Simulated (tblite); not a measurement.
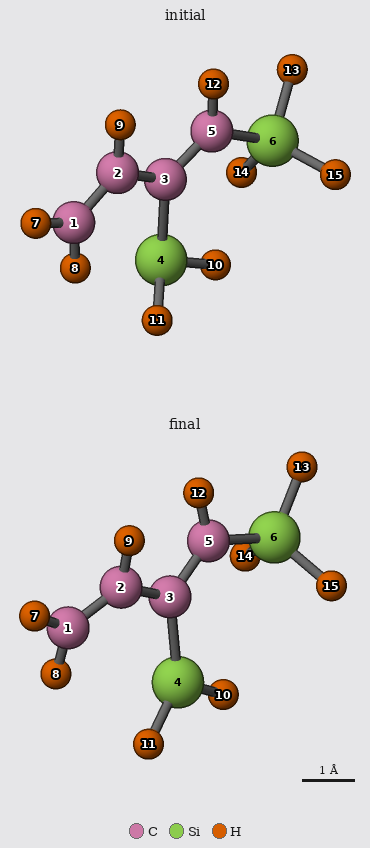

The structure of C4H9Si2 (multiplicity 2) before (top) and after (bottom) a relaxation, at one scale.

A ball-and-stick model, seen from a free direction.

These are results of GFN2-xTB geometry optimisation, gas phase (tblite), not measurements. 

What changed between the two?

Answer. After 77 geometry steps the energy has fallen by 0.534 eV. H14 moves most after the best rigid fit: 0.52 Å. By element the largest moves are H 0.52 Å, Si 0.46 Å, C 0.19 Å. Among the contacts that change: Si4–Si6 3.238 → 3.505 Å, C3–C5 1.332 → 1.375 Å, C1–C2 1.305 → 1.329 Å, C3–Si4 1.852 → 1.832 Å. Among the angles between lasting bonds that change: C3–Si4–H11 110.7° → 122.4°, C3–Si4–H10 113.3° → 121.9°, C1–C2–C3 118.7° → 127.0°. Among other motions, groups turn about C5–Si6 by about 25°. The run took 1.1 s on 1 thread of Intel(R) Xeon(R) Processor @ 2.70GHz, on a shared host.
